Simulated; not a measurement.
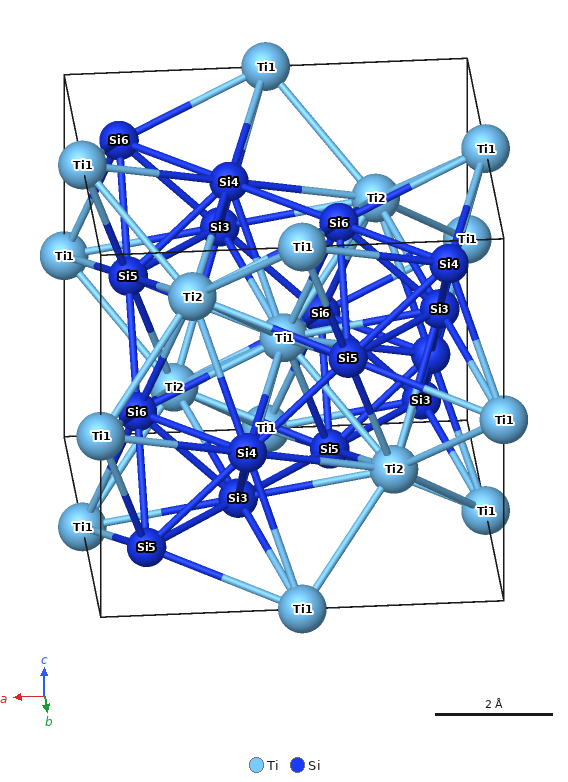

**Figure 1.** The structure as given in the input (ball-and-stick view of the cell 4 times as large as that of the calculation, set on its symmetry axes, seen at an oblique angle; atoms are numbered from 1 in the order of the input).

## Single-point calculation, with input and output: TiSi2

The run: single-point calculation of TiSi2 (Fd-3m, 6 atoms in the cell). Method and program: DFT PBE, scalar-relativistic, plane waves, PAW, no spin polarisation.

The structure was made by swapping elements on the sites of another compound; it need not be a known phase. It belongs to a series of runs on one base structure; here: cubic Laves (C15) type (Fd-3m, No. 227); cell x1. Figures and captions count atoms from 1; the log counts them from 0 in places.

Log:
```
Engine: dft, aarch64-unknown-linux-gnu
Pseudopotentials: kind: paw
Pseudopotential: Ti, paw, valence charge 12, recommended cutoff 420 eV (normal), Ti.paw
Pseudopotential: Si, paw, valence charge 4, recommended cutoff 420 eV (normal), Si.paw
Functional definition: PBE
  parameter kappa = 0.804
  parameter beta = 0.06672455060314922
  exchange = pbe_x(kappa = kappa, mu = beta*pi^2/3)
  correlation = pbe_c(beta = beta)
Crystal: 6 atoms, lattice volume = 83.008 Å³
Basis set: ecut = 420 eV, 1639 PW (Γ), exchange–correlation on 72×72×72 points (8 copies of the dense FFT grid, shifted against one another)
Bands: 26, of which v1, the nominal top of the filled ones, is band 20 counted from 1 (19 counted from 0)
Symmetry: 48 space group operations
Space group: Fd-3m (ITA 227), of the structure as read, at distance tolerance 4.4e-5 Å
k-points: 16 of 216
Non-local potential: Ti, projectors of the file, l = 0: 3, l = 1: 2, l = 2: 3, l = 3: 1
Non-local potential: Si, projectors of the file, l = 0: 2, l = 1: 2, l = 2: 2
PAW form: soft (Blöchl's): semilocal exchange-correlation on the pseudo side does not see the compensation charge
PAW one-centre angular grid: Ti, 590 points (default); XC on 64 Gauss nodes
PAW one-centre angular grid: Si, 110 points (default); XC on 64 Gauss nodes
Initial density: superposition of atomic densities (neutral atoms: chi_scale 0, normalization atom), corrected by the library's trained network
Initial wavefunctions: pseudopotential atomic-orbital guess
Functional: x = pbe(κ = 0.804, μ = 0.2195149727645171), c = pbe(β = 0.06672455060314922)
SCF iter   1: F=—  HF=-7543.374420 eV  |F-HF|=—  |Δ(HF+E_count)|=         —  Δρ=4.23e-3  dr2=2.69e-2  ethr=1.77e-3  ⟨swp⟩=5.7  Hψ=2009  notcnv=0
preconditioner: auto → Kerker (q_TF=auto, 2.416 Å⁻¹)  [metal: Δε(μ)=0.071 eV  Ē_g=6.343 eV  σ=0.100 eV  W_gap=0.37  n_scr=14 (ndim 8)  ℏωp=20.0 eV  f_vac=0.000  D(μ)=3.91/eV (n_scr^D=26)]
SCF iter   2: F=—  HF=-7543.370494 eV  |F-HF|=—  |Δ(HF+E_count)|=   3.93e-3  Δρ=2.48e-3  dr2=7.22e-3  ethr=6.72e-5  ⟨swp⟩=1.2  Hψ=548  notcnv=0
SCF iter   3: F=—  HF=-7543.369036 eV  |F-HF|=—  |Δ(HF+E_count)|=   1.46e-3  Δρ=5.23e-4  dr2=4.02e-4  ethr=1.80e-5  ⟨swp⟩=2.7  Hψ=664  notcnv=0
SCF iter   4: F=—  HF=-7543.368948 eV  |F-HF|=—  |Δ(HF+E_count)|=   8.80e-5  Δρ=9.66e-5  dr2=7.06e-6  ethr=1.00e-6  ⟨swp⟩=2.2  Hψ=524  notcnv=0
SCF iter   5: F=—  HF=-7543.368927 eV  |F-HF|=—  |Δ(HF+E_count)|=   2.10e-5  Δρ=1.82e-5  dr2=2.82e-7  ethr=1.76e-8  ⟨swp⟩=2.0  Hψ=593  notcnv=0
SCF iter   6: F=-7543.368927 eV  HF=-7543.368927 eV  |F-HF|=6.62e-9  |Δ(HF+E_count)|=   3.94e-9  Δρ=3.04e-6  dr2=1.12e-8  ethr=2.50e-10  ⟨swp⟩=7.4  Hψ=1720  notcnv=0
SCF 1 converged in 6 iterations: F = -7543.368927 eV  dr2 = 1.12e-8
  greatest PAW one-centre occupation: 0.999 electrons in one spin orbital (limit 2), on the Ti atom at site 1 (counted from 0), in its partial waves of l = 0
```

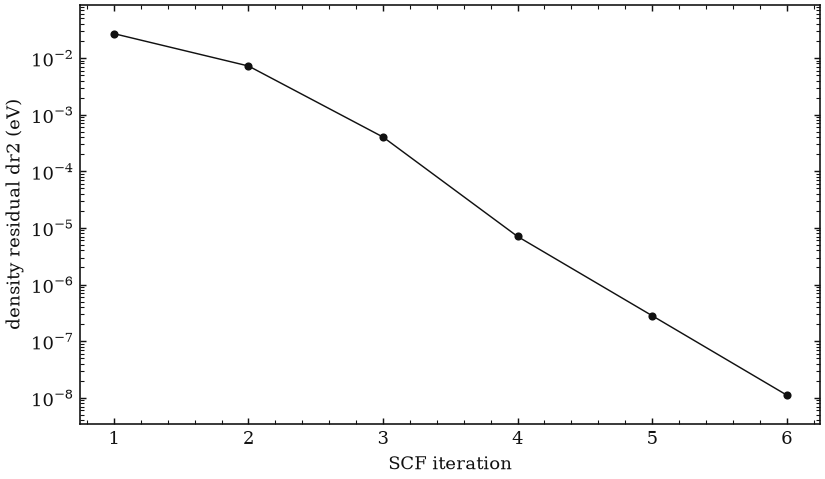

**Figure 2.** Convergence of the self-consistent field: density residual dr2 against the SCF iteration. The residual falls at every step.

```
SCF converged after 6 iterations
Free energy (F): -7543.368927 eV
Harris-Foulkes:  -7543.368927 eV  (|F-HF|=6.62e-9)
Internal energy: -7543.348751 eV  (E = F + TS)
E sigma→0 (E₀):  -7543.358839 eV
Entropy (-TS):   -0.020176 eV (-3.363 meV/atom)
Fermi energy:    13.628278 eV
--- Per-component energies (eV) ---
  E_band       = -205.267688
  E_kinetic    = 724.395330
  E_local      = -1975.913794  (includes V_loc(G=0)·N_el)
  E_nonlocal   = 117.295398
  E_hartree    = 861.966852
  E_xc         = -423.977288
  E_vxc        = -442.257018  (∫ρ·V_xc dr)
  E_paw        = -4146.792617  (= ΣΔE_a)
  E_vpaw       = -352.725567  (= ΣTr[D̂ρ^β])
  E_aug_tail   = 0.000251  (compensation charges beyond the density's cutoff)
  E_ewald      = -2700.322884
  E_smearing   = -0.020176  (= −TS)
  E_closure    = -0.000000  (closes the sum)
  Σ components = -7543.368927   (vs F -7543.368927, Δ=0.00e0)
--- Forces (eV/Å), atoms counted from 1 ---
  atom   1  Ti    -0.00000000     0.00000000    -0.00000000
  atom   2  Ti    -0.00000000     0.00000000     0.00000000
  atom   3  Si     0.00000000     0.00000000     0.00000000
  atom   4  Si    -0.00000000    -0.00000000     0.00000000
  atom   5  Si    -0.00000000    -0.00000000    -0.00000000
  atom   6  Si     0.00000000     0.00000000    -0.00000000
  max |Σ_I F_I| component: 8.10e-18 eV/Å
--- Stress (GPa, compression-positive) ---
        0.160353       0.000000      -0.000000
       -0.000000       0.160353      -0.000000
       -0.000000       0.000000       0.160353
  P = ⅓ Tr σ = 0.1604 GPa (1.604 kbar)
--- Band table (eV; the first three rows and the last of 16) ---
  k-point 0: bands = ["-43.3588", "-43.3004", "-19.6989", "-19.6989", "-19.6989", "-19.5594", "-19.5594", "-19.5594", "-0.7137", "5.6516", "7.7688", "7.7688", "7.7688", "8.1813", "8.1813", "8.1813", "9.4364", "9.4364", "12.4189", "14.3309", "14.3309", "14.3309", "15.2587", "15.2587", "15.9541", "15.9541"]
  k-point 1: bands = ["-43.3559", "-43.3032", "-19.7036", "-19.7036", "-19.6995", "-19.5604", "-19.5548", "-19.5548", "-0.4950", "4.7492", "7.1381", "7.1966", "7.1966", "8.6057", "8.6057", "9.6056", "9.9280", "9.9280", "13.1502", "13.8096", "14.3177", "14.3177", "15.0563", "15.0563", "15.4744", "15.4744"]
  k-point 2: bands = ["-43.3488", "-43.3102", "-19.7123", "-19.7123", "-19.7014", "-19.5618", "-19.5464", "-19.5464", "0.0964", "3.2864", "6.6853", "6.6853", "6.7538", "8.8941", "8.8941", "10.9915", "10.9915", "11.4978", "12.7402", "14.2170", "14.2170", "14.4564", "14.4564", "14.4967", "15.3793", "15.3793"]
  k-point 15: bands = ["-43.3295", "-43.3295", "-19.7351", "-19.7351", "-19.6314", "-19.6314", "-19.5260", "-19.5260", "1.6181", "1.6181", "5.3896", "5.3896", "8.5049", "8.5049", "10.3983", "10.3983", "12.1933", "12.1933", "13.1568", "13.1568", "13.9916", "13.9916", "15.0800", "15.0800", "15.5647", "15.5647"]
```

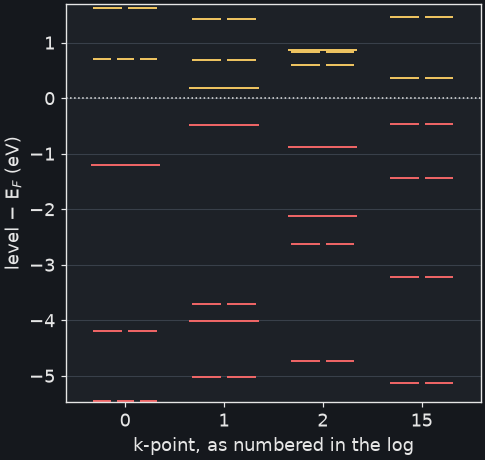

**Figure 3.** Kohn–Sham levels near the Fermi level (dotted) at the few k-points that the log prints; levels within 0.02 eV of each other stand side by side. The system is metallic on the full mesh.

The run was set up as follows.

The input:
```yaml
crystal:
  lattice:
    - [0.0, 3.4622845329, 3.4622845329]
    - [3.4622845329, 0.0, 3.4622845329]
    - [3.4622845329, 3.4622845329, 0.0]
  atoms:
    - { symbol: Ti, position: [0.5, 0.5, 0.5] }
    - { symbol: Ti, position: [0.75, 0.75, 0.75] }
    - { symbol: Si, position: [0.125, 0.125, 0.125] }
    - { symbol: Si, position: [0.625, 0.125, 0.125] }
    - { symbol: Si, position: [0.125, 0.125, 0.625] }
    - { symbol: Si, position: [0.125, 0.625, 0.125] }
basis:
  ecutwfc: 420
kpoints:
  mp_grid: { grid: [6, 6, 6] }
hamiltonian:
  xc: pbe
scf:
  occupations: { method: gaussian, width: 0.1 }
output:
  forces: true
  stress: true
  eigenvalues: true
```

Command:
```bash
dft run input.yaml --threads 1 --pin off --max-ram 2560MiB --backend cpu --events-out ev --progress --plain --runs-dir out
```

Key numbers:

```json
{"quantity": "outcome", "value": "converged"}
{"quantity": "space group (tolerance 0.01 Å)", "value": "Fd-3m (227)"}
{"quantity": "electrons treated", "value": "40"}
{"quantity": "free energy", "value": "−7543.3689 eV"}
{"quantity": "Fermi energy", "value": "13.628 eV"}
{"quantity": "gap on the k-point mesh", "value": "none (metallic)"}
{"quantity": "pressure", "value": "0.16 GPa"}
{"quantity": "largest force (length of the vector)", "value": "under 0.001 eV/Å"}
{"quantity": "hardware", "value": "1 thread of Arm Neoverse V2, 128 GiB of memory available, shared host"}
{"quantity": "wall time", "value": "4.1 s"}
{"quantity": "peak memory", "value": "0.34 GiB"}
```
